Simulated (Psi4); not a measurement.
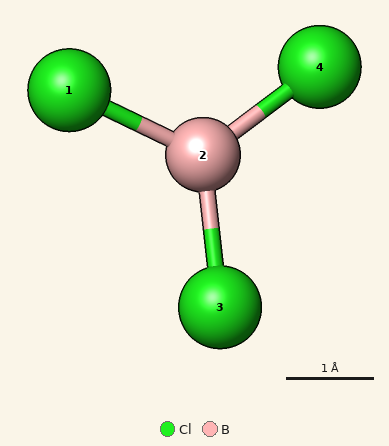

*The input geometry (ball-and-stick view, seen at a tilt; atoms are numbered from 1 in the order of the input).*

**Single-point calculation, with input and output: BCl3**

BCl3, computed with PBE0/STO-3G, RKS (Psi4 1.11).

The geometry was optimised with PBE0/STO-3G.

## What the program printed
```
Psi4 1.11 release

   => Loading Basis Set <=

    Name: STO-3G
    Role: ORBITAL
    Keyword: BASIS

         ---------------------------------------------------------
                                   SCF
                              RKS Reference
                        1 Threads,   1525 MiB Core
         ---------------------------------------------------------

  ==> Geometry <==

    Molecular point group: c1
    Full point group: C1

    Geometry (in Angstrom), charge = 0, multiplicity = 1:

       Center              X                  Y                   Z               Mass
    ------------   -----------------  -----------------  -----------------  -----------------
         CL          -0.263343076300     0.526943837494     1.672004725773    34.968852682000
         B           -0.000374076300     0.000096837494     0.000094725773    11.009305360000
         CL           0.960989923700    -1.452013162506    -0.330408274227    34.968852682000
         CL          -0.697529076300     0.925038837494    -1.341626274227    34.968852682000

  Running in c1 symmetry.

  Rotational constants: A =      0.10232  B =      0.10225  C =      0.05114 [cm^-1]
  Rotational constants: A =   3067.56828  B =   3065.47332  C =   1533.26023 [MHz]
  Nuclear repulsion =  225.565300152912130

  Charge       = 0
  Multiplicity = 1
  Electrons    = 56
  Nalpha       = 28
  Nbeta        = 28

  ==> Algorithm <==

  SCF Algorithm Type is DF.
  DIIS enabled.
  MOM disabled.
  Fractional occupation disabled.
  Guess Type is SAD.
  Energy threshold   = 1.00e-06
  Density threshold  = 1.00e-06
  Integral threshold = 1.00e-12

  ==> Primary Basis <==

  Basis Set: STO-3G
    Blend: STO-3G
    Number of shells: 18
    Number of basis functions: 32
    Number of Cartesian functions: 32
    Spherical Harmonics?: true
    Max angular momentum: 1

  ==> DFT Potential <==

   => LibXC <=

    Version 7.1.2

   => Composite Functional: PBE0 <=

    PBE0 Hyb-GGA Exchange-Correlation Functional

    Deriv               =              1
    GGA                 =           TRUE
    Meta                =          FALSE

    Exchange Hybrid     =           TRUE
    MP2 Hybrid          =          FALSE

   => Exchange Functionals <=

    0.7500   Perdew, Burke & Ernzerhof

   => Exact (HF) Exchange <=

    0.2500               HF

   => Correlation Functionals <=

    1.0000   Perdew, Burke & Ernzerhof

   => LibXC Density Thresholds  <==

    XC_HYB_GGA_XC_PBEH:  1.00E-15

   => Molecular Quadrature <=

    Radial Scheme          =       TREUTLER
    Pruning Scheme         =           NONE
    Nuclear Scheme         =       TREUTLER

    Blocking Scheme        =         OCTREE
    BS radius alpha        =              1
    Pruning alpha          =              1
    Radial Points          =             75
    Spherical Points       =            302
    Total Points           =          79569
    Total Blocks           =            663
    Max Points             =            255
    Max Functions          =             27
    Weights Tolerance      =       1.00E-15

   => Loading Basis Set <=

    Name: (STO-3G AUX)
    Role: JKFIT
    Keyword: DF_BASIS_SCF

  ==> Integral Setup <==

  DFHelper Memory: AOs need 0.005 GiB; user supplied 1.069 GiB.
  SCF_SUBTYPE=INCORE selected. In-core MEM_DF algorithm will be used.
  Using in-core AOs.

  ==> MemDFJK: Density-Fitted J/K Matrices <==

    J tasked:                   Yes
    K tasked:                   Yes
    wK tasked:                   No
    Memory [MiB]:              1095
    Algorithm:                 Core
    Schwarz Cutoff:           1E-12
    Mask sparsity (%):      14.6484
    Fitting Condition:        1E-10

   => Auxiliary Basis Set <=

  Basis Set: (STO-3G AUX)
    Blend: DEF2-UNIVERSAL-JKFIT
    Number of shells: 139
    Number of basis functions: 459
    Number of Cartesian functions: 554
    Spherical Harmonics?: true
    Max angular momentum: 4

  Cached 100.0% of DFT collocation blocks in 0.048 [GiB].

  Minimum eigenvalue in the overlap matrix is 2.8677191413E-01.
  Reciprocal condition number of the overlap matrix is 1.5204943356E-01.
    Using symmetric orthogonalization.

  ==> Pre-Iterations <==

  SCF Guess: Superposition of Atomic Densities via on-the-fly atomic UHF (no occupation information).

   -------------------------
    Irrep   Nso     Nmo
   -------------------------
     A         32      32
   -------------------------
    Total      32      32
   -------------------------

  ==> Iterations <==

                           Total Energy        Delta E     RMS |[F,P]|

   @DF-RKS iter SAD: -1389.05586420076679   -1.38906e+03   0.00000e+00
   @DF-RKS iter   1: -1389.65248208759567   -5.96618e-01   1.29094e-02 DIIS/ADIIS
   @DF-RKS iter   2: -1389.50097515856828    1.51507e-01   2.06947e-02 DIIS/ADIIS
   @DF-RKS iter   3: -1389.80282995892298   -3.01855e-01   6.39921e-04 DIIS/ADIIS
   @DF-RKS iter   4: -1389.80315346101384   -3.23502e-04   7.91932e-06 DIIS
   @DF-RKS iter   5: -1389.80315354719778   -8.61839e-08   1.54724e-06 DIIS
   @DF-RKS iter   6: -1389.80315354923459   -2.03681e-09   3.16564e-07 DIIS
  Energy and wave function converged.

  ==> Post-Iterations <==

   Electrons on quadrature grid:
      Ntotal   =   56.0000013563 ; deviation = 1.356e-06

    Orbital Energies [Eh]
    ---------------------

    Doubly Occupied:

       1A   -100.691576     2A   -100.691564     3A   -100.691497
       4A     -9.388147     5A     -9.388070     6A     -9.388017
       7A     -7.137133     8A     -7.136987     9A     -7.136935
      10A     -7.126028    11A     -7.125838    12A     -7.125790
      13A     -7.123653    14A     -7.123414    15A     -7.123365
      16A     -6.792815    17A     -0.878873    18A     -0.820314
      19A     -0.820246    20A     -0.500483    21A     -0.432251
      22A     -0.432210    23A     -0.386605    24A     -0.316181
      25A     -0.316154    26A     -0.315111    27A     -0.315070
      28A     -0.294415

    Virtual:

      29A     -0.007550    30A      0.140039    31A      0.248488
      32A      0.248668

    Final Occupation by Irrep:
              A
    DOCC [    28 ]
    NA   [    28 ]
    NB   [    28 ]

  @DF-RKS Final Energy: -1389.80315354923459

   => Energetics <=

    Nuclear Repulsion Energy =            225.5653001529121298
    One-Electron Energy =               -2369.6615456669260311
    Two-Electron Energy =                 820.7967673311329690
    DFT Exchange-Correlation Energy =     -66.5036753663538320
    Empirical Dispersion Energy =           0.0000000000000000
    VV10 Nonlocal Energy =                  0.0000000000000000
    Total Energy =                      -1389.8031535492345938

Computation Completed

Properties will be evaluated at   0.000000,   0.000000,   0.000000 [a0]

Properties computed using the SCF density matrix

 Multipole Moments:

 ------------------------------------------------------------------------------------
     Multipole            Electronic (a.u.)      Nuclear  (a.u.)        Total (a.u.)
 ------------------------------------------------------------------------------------

 L = 1.  Multiply by 2.5417464519 to convert [e a0] to [Debye]
 Dipole X            :         -0.0008570            0.0002489           -0.0006080
 Dipole Y            :          0.0003912           -0.0000644            0.0003268
 Dipole Z            :          0.0001845           -0.0000630            0.0001214
 Magnitude           :                                                    0.0007009

 ------------------------------------------------------------------------------------

	total time  =          1 seconds =       0.02 minutes

  Variable Map:
  ----------------------------------------------------------------------------
  "CURRENT ENERGY"              =>   -1389.803153549235
  "CURRENT REFERENCE ENERGY"    =>   -1389.803153549235
  "DD SOLVATION ENERGY"         =>       0.000000000000
  "DFT FUNCTIONAL TOTAL ENERGY" =>   -1389.803153549235
  "DFT TOTAL ENERGY"            =>   -1389.803153549235
  "DFT VV10 ENERGY"             =>       0.000000000000
  "DFT XC ENERGY"               =>     -66.503675366354
  "GRID ELECTRONS ALPHA"        =>      28.000000678131
  "GRID ELECTRONS BETA"         =>      28.000000678131
  "GRID ELECTRONS TOTAL"        =>      56.000001356261
  "NUCLEAR REPULSION ENERGY"    =>     225.565300152912
  "ONE-ELECTRON ENERGY"         =>   -2369.661545666926
  "PCM POLARIZATION ENERGY"     =>       0.000000000000
  "PE ENERGY"                   =>       0.000000000000
  "SCF ITERATION ENERGY"        =>   -1389.803153549235
  "SCF ITERATIONS"              =>       6.000000000000
  "SCF TOTAL ENERGY"            =>   -1389.803153549235
  "TWO-ELECTRON ENERGY"         =>     820.796767331133
  "XC GRID RADIAL POINTS"       =>      75.000000000000
  "XC GRID SPHERICAL POINTS"    =>     302.000000000000
  "XC GRID TOTAL POINTS"        =>   79569.000000000000

  Array Variable Map:
  ----------------------------------------------------------------------------
  "CURRENT DIPOLE"              =>      -0.000608038760 ... 0.000121418849 1 by 3
  "SCF DIPOLE"                  =>      -0.000608038760 ... 0.000121418849 1 by 3
  "SCF TOTAL ENERGIES"          =>   -1389.055864200767 ... -1389.803153549235 1 by 7

    Psi4 run time: 0:00:00.92
```

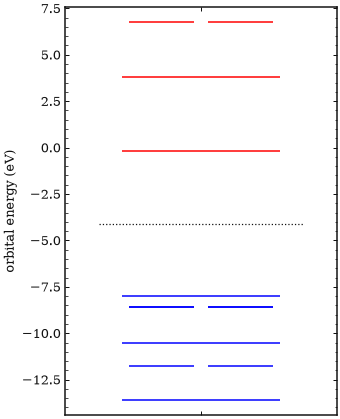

*Orbital energies near the frontier; the dotted line parts filled from empty levels, and levels within 0.02 eV of each other stand side by side.*

Highest filled −8.01 eV, lowest empty −0.21 eV, 7.80 eV apart.

This output came from the following input.

## The input (bcl3.in)
```
memory 1600 MB

molecule {
  0 1
  Cl    -0.263346     0.526941     1.672010
  B     -0.000377     0.000094     0.000100
  Cl     0.960987    -1.452016    -0.330403
  Cl    -0.697532     0.925036    -1.341621
  units angstrom
}

set globals {
  basis STO-3G
  reference rks
}

energy_value, wavefunction = energy('pbe0', return_wfn=True)
print_variables()
```

Run as:
```bash
psi4 -n 1 bcl3.in bcl3.out
```

## Key numbers

- outcome: converged
- total energy: −1389.803154 hartree
- basis functions: 32
- HOMO: −8.01 eV
- LUMO: −0.21 eV
- dipole moment: 0.00 D
- hardware: 1 thread of Intel Xeon (Granite Rapids), 12 GiB of memory available, shared host
- wall time: 1.6 s
- peak memory: 0.25 GiB
